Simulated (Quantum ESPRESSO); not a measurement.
# Match the bands to the compounds

SnI₂ and PbI₂ in single layers of one structure, both from a PBE calculation by Quantum ESPRESSO. They differ in one element alone, Sn and Pb, which stand in one column of the periodic table. Each panel has its zero at its own valence-band top.

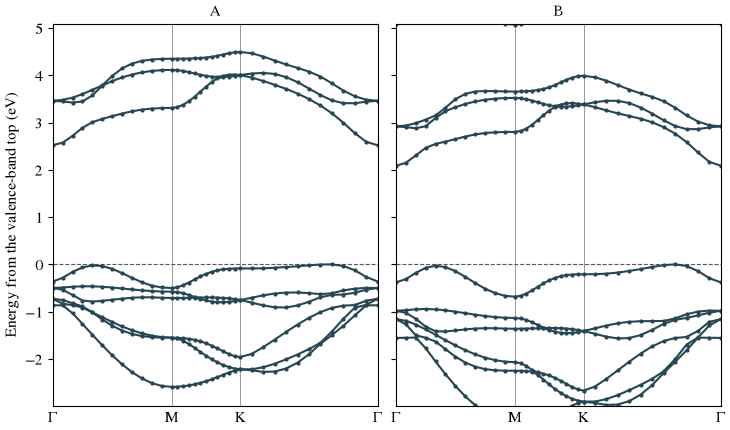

**Which panel shows which compound? The gap rises down the column in these runs.**

A is PbI₂ and B is SnI₂.

| compound | a (Å) | gap on the path (eV) | kind | valence top | conduction bottom |
| --- | --- | --- | --- | --- | --- |
| SnI₂ | 4.51 | 2.09 | indirect | between Γ and K (about 33 % of the way from Γ) | Γ |
| PbI₂ | 4.67 | 2.52 | indirect | between Γ and K (about 33 % of the way from Γ) | Γ |

Both gaps are indirect on this path. Spin–orbit coupling is left out, which matters most for the heaviest of them.

Wall times in the study that this comes from, which may hold more runs than are used here (Quantum ESPRESSO's pw.x, PBE, 3 atoms, cutoff 40 Ry), all on 4 MPI ranks of Arm Neoverse V1, shared host:

| run | formula | k-mesh | wall time |
| --- | --- | --- | --- |
| SCF | SnI2 | 6×6×1 | 15 s |
| bands at fixed density | SnI2 | – | 31 s |
| SCF | PbI2 | 6×6×1 | 17 s |
| bands at fixed density | PbI2 | – | 39 s |

Each time is that of one step. Some steps read the files of earlier runs, which need not all be listed here.

[This study's Quantum ESPRESSO runs used version 7.5.]
